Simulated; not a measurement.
# 5-layer 2H-WS2 (2H stacking) in a perpendicular field

Wanted: the out-of-plane response of the 5-layer 2H-WS2 (2H stacking). A positive field points along +c.

Program: an electronic-structure code. Level of theory: plane-wave DFT, PBE-D4, built-in PAW. Results are calculated unless marked as measured.

### Step 1. Starting point

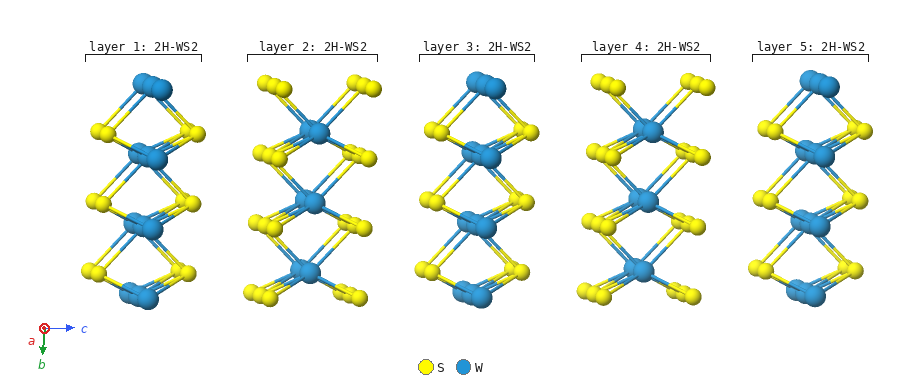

The starting structure, seen from the side, with the c axis across the page (sulfur yellow, tungsten blue). 2×3×1 cells are drawn. Bonds to atoms that aren't drawn are left out. Some periodic images of atoms are drawn too.

The cell holds 15 atoms: 10 S and 5 W. Its edges and angles: a = 3.180 Å, b = 3.180 Å, c = 47.378 Å, α = 90.0°, β = 90.0°, γ = 120.0°. Regions: layer 1: 2H-WS2, 3 atoms (2 S and 1 W); layer 2: 2H-WS2, 3 atoms (2 S and 1 W); layer 3: 2H-WS2, 3 atoms (2 S and 1 W); layer 4: 2H-WS2, 3 atoms (2 S and 1 W); layer 5: 2H-WS2, 3 atoms (2 S and 1 W). Vacuum lies along c.

### Step 2. Relaxing the slab

The starting cell is a guess, so the in-plane lattice and the atoms are relaxed first, with the slab cut off from its images along the normal. The program lengthens the vector along the normal by itself, so c and the volume that it reports differ from the typed ones.

File input.yaml:

```yaml
crystal:
  lattice:
    - [3.18, 0.0, 0.0]
    - [-1.59, 2.753960784, 0.0]
    - [0.0, 0.0, 47.3781011621]
  atoms:
    - { symbol: S, position: [0.3333333333, 0.6666666667, 0.1899611799] }
    - { symbol: W, position: [0.0, 0.0, 0.2266407866] }
    - { symbol: S, position: [0.3333333333, 0.6666666667, 0.2633203933] }
    - { symbol: S, position: [0.0, 0.0, 0.3266407866] }
    - { symbol: W, position: [0.3333333333, 0.6666666667, 0.3633203933] }
    - { symbol: S, position: [0.0, 0.0, 0.4] }
    - { symbol: S, position: [0.3333333333, 0.6666666667, 0.4633203933] }
    - { symbol: W, position: [0.0, 0.0, 0.5] }
    - { symbol: S, position: [0.3333333333, 0.6666666667, 0.5366796067] }
    - { symbol: S, position: [0.0, 0.0, 0.6] }
    - { symbol: W, position: [0.3333333333, 0.6666666667, 0.6366796067] }
    - { symbol: S, position: [0.0, 0.0, 0.6733592134] }
    - { symbol: S, position: [0.3333333333, 0.6666666667, 0.7366796067] }
    - { symbol: W, position: [0.0, 0.0, 0.7733592134] }
    - { symbol: S, position: [0.3333333333, 0.6666666667, 0.8100388201] }
  periodic: [true, true, false]
kpoints:
  mp_grid: { grid: [12, 12, 1] }
hamiltonian:
  xc: pbe
  dispersion: d4
scf:
  occupations: { method: fermi_dirac, width: 0.05 }
  convergence: { dr2_threshold: 1.0e-09 }
relax:
  f_tol: 0.004
  max_steps: 90
  cell: {}
output:
  write_potential: true
  write_density: true
  volumetric_format: npy
```

Run with:

```sh
$ dft run input.yaml --threads 8 --pin off --max-ram 12288MiB --backend cpu --events-out ev --progress --plain --runs-dir out
```

Numbers of over 12 decimals in the logs are rounded to 6 here.

The log of the run:

```text
Warning: crystal.periodic: the lattice vector that does not repeat stood 0.000° off the slab's normal, 47.378 Å along it as the deck builds it. The run solves the slab on a vector along the normal, 82.556 Å long, with every atom where it was (on the deck's vector they left 18.00 Å outside them, and the widest stretch free of ions among them is 3.00 Å). A fractional position that the run reports is one of the run's ce [...]
Warning: relax.cell: scf.convergence.dr2_threshold = 1e-9 eV is looser than the 9.67345728514e-11 eV advised for a relaxation that steers and ends on the stress (1e-10 eV for each atom of the cell: 15, times the square of relax.cell.stress_2d_tol = 0.05 N/m over 39.4 Å (the atoms' height at the walk's start and 5 Å past either face), 1.270e-2 GPa, over a crystal's default 0.05). What an SCF threshold leaves in a stress goes as its square root, and in the free energy as the threshold itself, and one threshold admits the most on a small cell: [figures from the program's tests cut] Set scf.convergence.dr2_threshold to 9.67345728514e-11 eV or tighter. [rest of the remark cut]
crystal.periodic: the lattice vector that does not repeat stood 0.000° off the slab's normal, 47.378 Å along it as the deck builds it. The run solves the slab on a vector along the normal, 82.556 Å long, with every atom where it was (on the deck's vector they left 18.00 Å outside them, and the widest stretch free of ions among them is 3.00 Å). A fractional position that the run reports is one of the run's cell, which [...]
Engine: dft, aarch64-unknown-linux-gnu
Pseudopotentials: kind: paw
Pseudopotential: S, paw, valence charge 6, recommended cutoff 420 eV (normal), S.paw
Pseudopotential: W, paw, valence charge 14, recommended cutoff 420 eV (normal), W.paw
Functional definition: PBE
  parameter kappa = 0.804
  parameter beta = 0.066725
  exchange = pbe_x(kappa = kappa, mu = beta*pi^2/3)
  correlation = pbe_c(beta = beta)
Crystal: 15 atoms, lattice volume = 722.994 Å³
Basis set: ecut = 420 eV, 14195 PW (Γ), exchange–correlation on 48×48×1152 points (8 copies of the dense FFT grid, shifted against one another)
Bands: 80, of which v1, the nominal top of the filled ones, is band 65 counted from 1 (64 counted from 0)
Symmetry: 12 space group operations
Space group: P-6m2 (ITA 187), of the structure as read, at distance tolerance 9.0e-5 Å
k-points: 19 of 144 (time reversal used)
Non-local potential: S, projectors of the file, l = 0: 2, l = 1: 2, l = 2: 2
Non-local potential: W, projectors of the file, l = 0: 3, l = 1: 2, l = 2: 2, l = 3: 1
PAW form: soft (Blöchl's): semilocal exchange-correlation on the pseudo side does not see the compensation charge
PAW one-centre angular grid: S, 110 points (default); XC on 64 Gauss nodes
PAW one-centre angular grid: W, 590 points (default); XC on 64 Gauss nodes
Initial density: superposition of atomic densities (neutral atoms: chi_scale 0, normalization atom), corrected by the library's trained network
Initial wavefunctions: pseudopotential atomic-orbital guess
Functional: x = pbe(κ = 0.804, μ = 0.219515), c = pbe(β = 0.066725)
SCF iter   1: F=—  HF=-60960.714722 eV  |F-HF|=—  |Δ(HF+E_count)|=         —  Δρ=3.16e-3  dr2=1.06e-1  ethr=1.77e-3  ⟨swp⟩=11.2  Hψ=9536  notcnv=0
preconditioner: auto → Resta (q_TF=auto, 2.050 Å⁻¹)  ε∞=3.9  [insulator: Δε(μ)=0.993 eV  Ē_g=7.704 eV  σ=0.050 eV  W_gap=1.00  n_scr=52 (ndim 8)  ℏωp=13.1 eV  f_vac=0.602  D(μ)=0.00/eV (n_scr^D=0)  ε∞_Penn≈3.9  vacuum switching on, ρ_ref=4.3e-3 e/Å³]
SCF iter   2: F=—  HF=-60960.743194 eV  |F-HF|=—  |Δ(HF+E_count)|=   2.85e-2  Δρ=2.05e-3  dr2=9.27e-2  ethr=8.13e-5  ⟨swp⟩=3.9  Hψ=3724  notcnv=0  defer=98
SCF iter   3: F=—  HF=-60960.741115 eV  |F-HF|=—  |Δ(HF+E_count)|=   2.08e-3  Δρ=1.38e-3  dr2=8.12e-3  ethr=7.13e-5  ⟨swp⟩=3.1  Hψ=2419  notcnv=0  defer=95
SCF iter   4: F=—  HF=-60960.748416 eV  |F-HF|=—  |Δ(HF+E_count)|=   7.30e-3  Δρ=3.18e-4  dr2=1.48e-3  ethr=6.24e-6  ⟨swp⟩=3.4  Hψ=3227  notcnv=0  defer=93
SCF iter   5: F=—  HF=-60960.748470 eV  |F-HF|=—  |Δ(HF+E_count)|=   5.36e-5  Δρ=7.72e-5  dr2=5.30e-5  ethr=1.14e-6  ⟨swp⟩=3.2  Hψ=2968  notcnv=0  defer=90
SCF iter   6: F=—  HF=-60960.748499 eV  |F-HF|=—  |Δ(HF+E_count)|=   2.88e-5  Δρ=3.62e-5  dr2=1.77e-5  ethr=4.08e-8  ⟨swp⟩=3.1  Hψ=3435  notcnv=0  defer=90
SCF iter   7: F=—  HF=-60960.748511 eV  |F-HF|=—  |Δ(HF+E_count)|=   1.23e-5  Δρ=2.58e-5  dr2=3.39e-5  ethr=1.36e-8  ⟨swp⟩=2.8  Hψ=2664  notcnv=0  defer=90
SCF iter   8: F=—  HF=-60960.748516 eV  |F-HF|=—  |Δ(HF+E_count)|=   5.00e-6  Δρ=9.38e-6  dr2=1.93e-6  ethr=1.36e-8  ⟨swp⟩=2.4  Hψ=2188  notcnv=0  defer=90
SCF iter   9: F=—  HF=-60960.748546 eV  |F-HF|=—  |Δ(HF+E_count)|=   3.06e-5  Δρ=3.57e-6  dr2=1.89e-7  ethr=1.48e-9  ⟨swp⟩=3.1  Hψ=3012  notcnv=0  defer=97
SCF iter  10: F=—  HF=-60960.748547 eV  |F-HF|=—  |Δ(HF+E_count)|=   1.05e-8  Δρ=1.01e-6  dr2=2.24e-8  ethr=1.46e-10  ⟨swp⟩=3.3  Hψ=2951  notcnv=0  defer=97
SCF iter  11: F=—  HF=-60960.748547 eV  |F-HF|=—  |Δ(HF+E_count)|=   8.58e-9  Δρ=1.06e-6  dr2=2.72e-8  ethr=1.73e-11  ⟨swp⟩=3.3  Hψ=3167  notcnv=0  defer=97
SCF iter  12: F=—  HF=-60960.748547 eV  |F-HF|=—  |Δ(HF+E_count)|=  8.88e-10  Δρ=5.13e-7  dr2=6.45e-9  ethr=1.73e-11  ⟨swp⟩=2.2  Hψ=1787  notcnv=0  defer=97
SCF iter  13: F=-60960.748547 eV  HF=-60960.748547 eV  |F-HF|=3.59e-9  |Δ(HF+E_count)|=  6.84e-10  Δρ=5.93e-8  dr2=5.32e-11  ethr=1.00e-12  ⟨swp⟩=10.9  Hψ=13324  notcnv=0
SCF 1 converged in 13 iterations: F = -60960.748547 eV  dr2 = 5.32e-11
  greatest PAW one-centre occupation: 1.000 electrons in one spin orbital (limit 2), on the W atom at site 13 (counted from 0), in its partial waves of l = 0
relax step   1: F+E_penalty+E_count = -60960.74854651 eV  Δ(F+E_penalty+E_count) = +0.000e0 eV  max|allowed force component| = 2.693e0 eV/Å  Δτ_max = 0.0000 Å  P = -32.715 N/m  Ω = 722.994 Å³  fix = [c, alpha, beta]  reactions: c -0.000 N/m  (13 SCF iters, accepted)
Crystal: 15 atoms, lattice volume = 710.994 Å³
Basis set: ecut = 420 eV, 13715 PW (Γ), exchange–correlation on 48×48×1152 points (8 copies of the dense FFT grid, shifted against one another)
Initial density: handed on by an earlier stage of this run
Initial wavefunctions: those handed on with the density
iter 1 solved again at ethr=1.05e-3 eV; its pass at ethr=3.10e-3 eV (dr2=1.36e0 eV) is discarded
SCF iter   1: F=—  HF=-60963.350188 eV  |F-HF|=—  |Δ(HF+E_count)|=         —  Δρ=1.05e-2  dr2=1.40e0  ethr=1.05e-3  ⟨swp⟩=2.0  Hψ=10962  notcnv=0
[...]
relax step   7: F+E_penalty+E_count = -60963.28699459 eV  Δ(F+E_penalty+E_count) = -6.083e-4 eV  max|allowed force component| = 1.677e-2 eV/Å  Δτ_max = 0.0889 Å  P = -0.118 N/m  Ω = 712.374 Å³  energy of the carried Pulay correction = +5.982e-4 eV  fix = [c, alpha, beta]  reactions: c -0.000 N/m  (12 SCF iters, accepted)
relax step   8: F+E_penalty+E_count = -60963.28778846 eV  Δ(F+E_penalty+E_count) = -7.939e-4 eV  max|allowed force component| = 2.540e-3 eV/Å  Δτ_max = 0.0383 Å  P = -0.064 N/m  Ω = 712.234 Å³  energy of the carried Pulay correction = +6.061e-4 eV  fix = [c, alpha, beta]  reactions: c -0.000 N/m  (12 SCF iters, accepted)
relax step   9: F+E_penalty+E_count = -60963.28780439 eV  Δ(F+E_penalty+E_count) = -1.593e-5 eV  max|allowed force component| = 7.878e-4 eV/Å  Δτ_max = 0.0025 Å  P = +0.052 N/m  Ω = 712.064 Å³  energy of the carried Pulay correction = +6.158e-4 eV  fix = [c, alpha, beta]  reactions: c +0.000 N/m  (8 SCF iters, accepted)
relax step  10: F+E_penalty+E_count = -60963.28780139 eV  Δ(F+E_penalty+E_count) = +3.001e-6 eV  max|allowed force component| = 9.496e-5 eV/Å  Δτ_max = 0.0005 Å  P = -0.001 N/m  Ω = 712.153 Å³  energy of the carried Pulay correction = +6.107e-4 eV  fix = [c, alpha, beta]  reactions: c -0.000 N/m  (7 SCF iters, accepted)
Initial wavefunctions: pseudopotential atomic-orbital guess (no wavefunctions were taken with the density)
iter 1 solved again at ethr=1.72e-7 eV; its pass at ethr=3.10e-3 eV (dr2=2.23e-4 eV) is discarded
SCF iter   1: F=—  HF=-60963.287049 eV  |F-HF|=—  |Δ(HF+E_count)|=         —  Δρ=1.57e-5  dr2=2.57e-7  ethr=1.72e-7  ⟨swp⟩=7.5  Hψ=18106  notcnv=0
SCF iter   2: F=—  HF=-60963.287103 eV  |F-HF|=—  |Δ(HF+E_count)|=   5.44e-5  Δρ=7.99e-6  dr2=6.89e-8  ethr=1.98e-10  ⟨swp⟩=5.6  Hψ=5744  notcnv=0
SCF iter   3: F=—  HF=-60963.287103 eV  |F-HF|=—  |Δ(HF+E_count)|=   4.32e-8  Δρ=1.58e-6  dr2=5.05e-8  ethr=5.30e-11  ⟨swp⟩=2.9  Hψ=3299  notcnv=0
SCF iter   4: F=—  HF=-60963.287103 eV  |F-HF|=—  |Δ(HF+E_count)|=  3.20e-10  Δρ=4.50e-7  dr2=1.24e-9  ethr=3.88e-11  ⟨swp⟩=2.3  Hψ=2145  notcnv=0
SCF iter   5: F=-60963.287103 eV  HF=-60963.287103 eV  |F-HF|=2.44e-9  |Δ(HF+E_count)|=   2.07e-9  Δρ=2.27e-7  dr2=3.31e-10  ethr=1.00e-12  ⟨swp⟩=17.9  Hψ=14996  notcnv=0
SCF 11 converged in 5 iterations: F = -60963.287103 eV  dr2 = 3.31e-10
relax step  11: F+E_penalty+E_count = -60963.28710321 eV  Δ(F+E_penalty+E_count) = +6.982e-4 eV  max|allowed force component| = 5.076e-5 eV/Å  Δτ_max = 0.0000 Å  P = +0.009 N/m  Ω = 712.153 Å³  fix = [c, alpha, beta]  reactions: c +0.000 N/m  stress off target by 8.97e-3 N/m on what of the cell is left free  SCF on the basis re-selected at this cell (its energy is not comparable with the rows above)  (5 SCF iters)
basis re-selected at this cell: Δ(F+E_penalty+E_count) = +6.982e-4 eV, ΔP = +0.010 N/m vs the last step (what re-selecting the basis moved, of the pressure what is left beyond the Pulay correction that the steps carried, after the strain that the cell walked since its last selection, with what the two solves' SCF thresholds leave and, on support functions, any second-order correction that the steps lacked; it is no m [...]
WARN: The output density's exchange-correlation potential varies sharply where the density is thin. Do not read a vacuum level from v_tot or v_xc, or from such a field of the output density. On a cell that repeats whose density bears no net charge and no dipole along the vacuum's axis use v_es (v_loc + v_h of the components); under efield.dipole_correction with no amplitude use v_es + v_field, which holds any externa [...]
SCF converged after 5 iterations
Free energy (F): -60963.287103 eV
Harris-Foulkes:  -60963.287103 eV  (|F-HF|=2.44e-9)
Internal energy: -60963.287101 eV  (E = F + TS)
E sigma→0 (E₀):  -60963.287102 eV
Entropy (-TS):   -0.000002 eV (-0.000 meV/atom)
Fermi energy:    -4.614661 eV
--- Per-component energies (eV) ---
  E_band       = -3113.504513
  E_kinetic    = 3335.093378
  E_local      = -1885349.422432  (includes V_loc(G=0)·N_el)
  E_nonlocal   = 286.900567
  E_hartree    = 940683.458350
  E_xc         = -2312.410121
  E_vxc        = -2077.401258  (∫ρ·V_xc dr)
  E_paw        = -48815.776811  (= ΣΔE_a)
  E_vpaw       = -675.600936  (= ΣTr[D̂ρ^β])
  E_aug_tail   = -0.000315  (compensation charges beyond the density's cutoff)
  E_ewald      = 931215.279388
  E_disp       = -6.409106  (pairwise vdW)
  E_smearing   = -0.000002  (= −TS)
  E_closure    = -0.000000  (closes the sum)
  Σ components = -60963.287103   (vs F -60963.287103, Δ=0.00e0)
--- Forces (eV/Å), atoms counted from 1 ---
  atom   1  S     -0.00000000     0.00000000     0.00003159
  atom   2  W      0.00000000    -0.00000000     0.00005076
  atom   3  S     -0.00000000     0.00000000     0.00001799
  atom   4  S     -0.00000000    -0.00000000     0.00001396
  atom   5  W      0.00000000     0.00000000     0.00000087
  atom   6  S      0.00000000    -0.00000000     0.00002326
  atom   7  S     -0.00000000     0.00000000    -0.00002158
  atom   8  W      0.00000000    -0.00000000     0.00000000
  atom   9  S     -0.00000000     0.00000000     0.00002158
  atom  10  S     -0.00000000    -0.00000000    -0.00002326
  atom  11  W      0.00000000     0.00000000    -0.00000087
  atom  12  S      0.00000000    -0.00000000    -0.00001396
  atom  13  S      0.00000000     0.00000000    -0.00001799
  atom  14  W      0.00000000    -0.00000000    -0.00005076
  atom  15  S      0.00000000     0.00000000    -0.00003159
  max |Σ_I F_I| component: 3.12e-17 eV/Å
--- 2D stress c σ (N/m, compression-positive) ---
        0.008966       0.000000      -0.000000
       -0.000000       0.008966      -0.000000
       -0.000000      -0.000000       0.000000
  P = ½ c Tr σ = 0.0090 N/m
--- Band table (eV; the first three rows and the last of 19) ---
  k-point 0: bands = [... 61 lower, -5.7836, -5.4464, -5.2121, -5.0778, -2.7801, -2.7801, -2.7792, -2.7792, ... 11 higher]
  k-point 1: bands = [... 61 lower, -5.8333, -5.5676, -5.3956, -5.3037, -2.8970, -2.8896, -2.8718, -2.8672, ... 11 higher]
  k-point 2: bands = [... 61 lower, -6.1082, -5.9943, -5.9388, -5.9187, -3.4775, -3.3899, -3.2520, -3.0991, ... 11 higher]
  k-point 18: bands = [... 61 lower, -5.7684, -5.7102, -5.6514, -5.6093, -3.7665, -3.7664, -3.7663, -3.7575, ... 11 higher]
  the weakly bound empty levels are not read free of the cell's end (no_gap_told)
--- Relaxed structure (10 steps of the walk, 10 accepted, 1 SCFs on fresh bases) ---
  F+E_penalty+E_count = -60963.28710321 eV   max|allowed force component| = 5.076e-5 eV/Å   (the final SCF, on the basis selected at the relaxed cell)
  cell:  # Å, volume = 712.1534 Å³
    - [3.156070, -1.3283891329323154e-18, 0]
    - [-1.578035, 2.733237, 0]
    - [0, 0, 82.556202]
  atoms:
    - { symbol: S, position: [0.333333, 0.666667, 0.120076] }
    - { symbol: W, position: [-9.307235389672197e-18, -3.338892948309549e-17, 0.139170] }
    - { symbol: S, position: [0.333333, 0.666667, 0.158244] }
    - { symbol: S, position: [-8.076082808227064e-18, -3.338892948309548e-17, 0.193996] }
    - { symbol: W, position: [0.333333, 0.666667, 0.213071] }
    - { symbol: S, position: [-6.178590194711763e-18, -3.3388929483095466e-17, 0.232146] }
    - { symbol: S, position: [0.333333, 0.666667, 0.267869] }
    - { symbol: W, position: [-4.934324553817973e-18, -3.3388929483095484e-17, 0.286945] }
    - { symbol: S, position: [0.333333, 0.666667, 0.306020] }
    - { symbol: S, position: [-3.690058912924088e-18, -3.3388929483095466e-17, 0.341743] }
    - { symbol: W, position: [0.333333, 0.666667, 0.360818] }
    - { symbol: S, position: [-1.7925662994088613e-18, -3.338892948309547e-17, 0.379893] }
    - { symbol: S, position: [0.333333, 0.666667, 0.415645] }
    - { symbol: W, position: [-5.614137179629024e-19, -3.338892948309549e-17, 0.434719] }
    - { symbol: S, position: [0.333333, 0.666667, 0.453813] }
```

Elapsed: 4.7 min, on 8 threads of Arm Neoverse V1, shared host; peak memory 2.7 GiB; 37 min of CPU time.

Relaxation path:

| step | energy less that of the first step (eV) | largest force component (eV/Å) | volume (Å³) |
| --- | --- | --- | --- |
| 1 | 0.0000 | 2.6932 | 722.99 |
| 2 | -2.3260 | 0.7155 | 710.99 |
| 3 | -2.4620 | 0.1782 | 710.72 |
| 4 | -2.4967 | 0.0692 | 711.09 |
| 5 | -2.5248 | 0.0693 | 711.67 |
| 6 | -2.5378 | 0.0258 | 711.56 |
| 7 | -2.5384 | 0.0168 | 712.37 |
| 8 | -2.5392 | 0.0025 | 712.23 |
| 9 | -2.5393 | 0.0008 | 712.06 |
| 10 | -2.5393 | 0.0001 | 712.15 |
| 11* | -2.5386 | 0.0001 | 712.15 |

Relaxation steps marked * repeat the geometry before them on a plane-wave basis chosen anew for their cell, so energy and pressure can jump there.

Forces are held to the 12 operations that the run works with; a distortion that breaks them can't arise in this run.

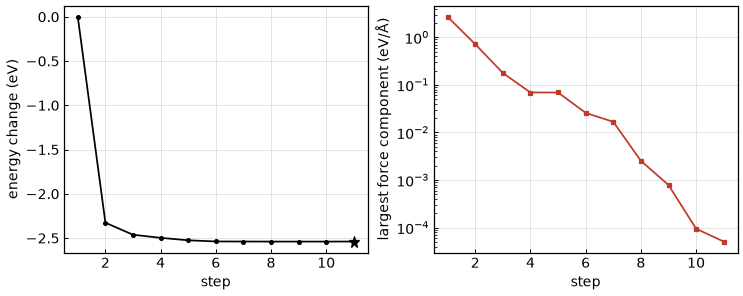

Energy and largest force along the relaxation. Stars mark steps on a basis chosen anew.

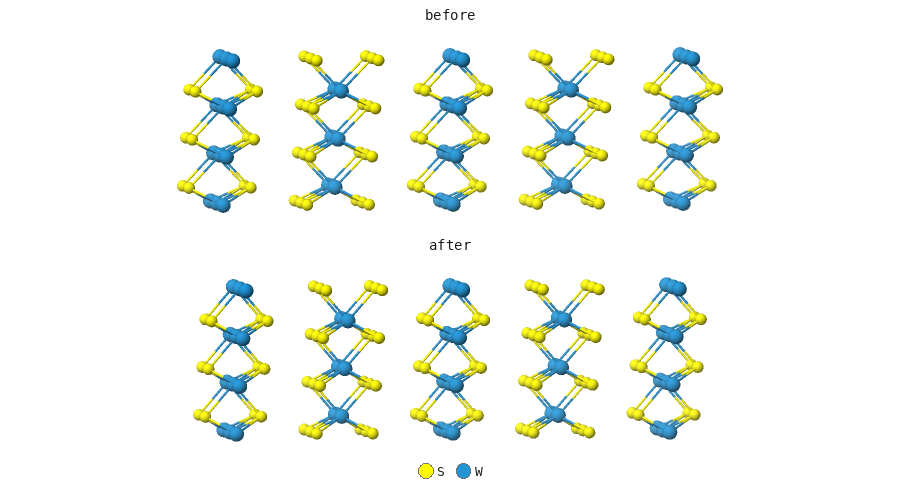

The structure before and after the relaxation, drawn at the same scale. Bonds to atoms that aren't drawn are left out.

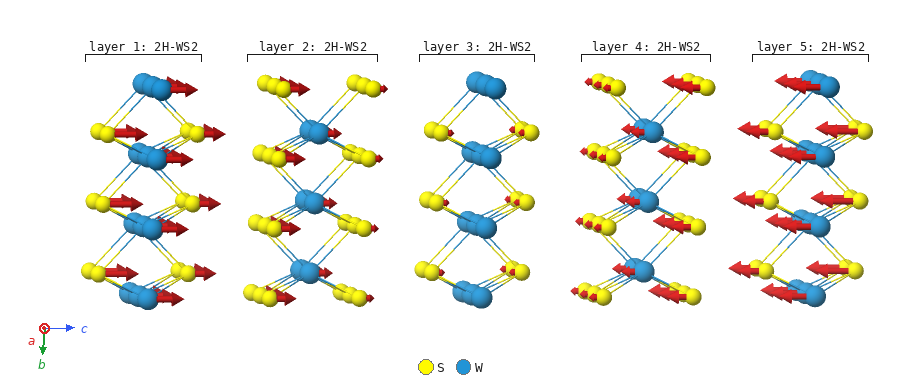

Displacements in the relaxation, exaggerated, measured against the changing cell; the longest in the cell stands for 0.91 Å. Bonds to atoms that aren't drawn are left out. 2×3×1 cells are drawn. Some periodic images of atoms are drawn too.

| cell as run | before | after | change |
| --- | --- | --- | --- |
| a (Å) | 3.180 | 3.156 | -0.8 % |
| b (Å) | 3.180 | 3.156 | -0.8 % |

The atoms that moved most (Å, along periodic axes as changes of fractional coordinates times the final cell, across vacuum about the mean position):

| atom | dx | dy | dz | length |
| --- | --- | --- | --- | --- |
| S15 | 0.000 | 0.000 | -0.913 | 0.913 |
| S1 | 0.000 | 0.000 | 0.913 | 0.913 |
| W2 | 0.000 | 0.000 | 0.752 | 0.752 |
| W14 | 0.000 | 0.000 | -0.752 | 0.752 |
| S13 | 0.000 | 0.000 | -0.588 | 0.588 |
| S3 | 0.000 | 0.000 | 0.588 | 0.588 |
| S4 | 0.000 | 0.000 | 0.540 | 0.540 |
| S12 | 0.000 | 0.000 | -0.540 | 0.540 |

The lattice constant a goes from 3.180 to 3.156 Å.

[end of part 1 of 3]

[Logs are printed without paths, hosts, clocks, repeated set-up lines and the standing remarks that a program may print on its own settings, such as how far it seeks lower states.]

[Hosts, paths, dates, database ids (printed as entryN), source tags and the programs' standing remarks are cut or masked in the printed files.]

[Maps of the electrostatic potential energy from the program leave out the sawtooth potential of an applied field or a dipole correction, so their vacuum need not be flat; planar profiles and work functions include it.]
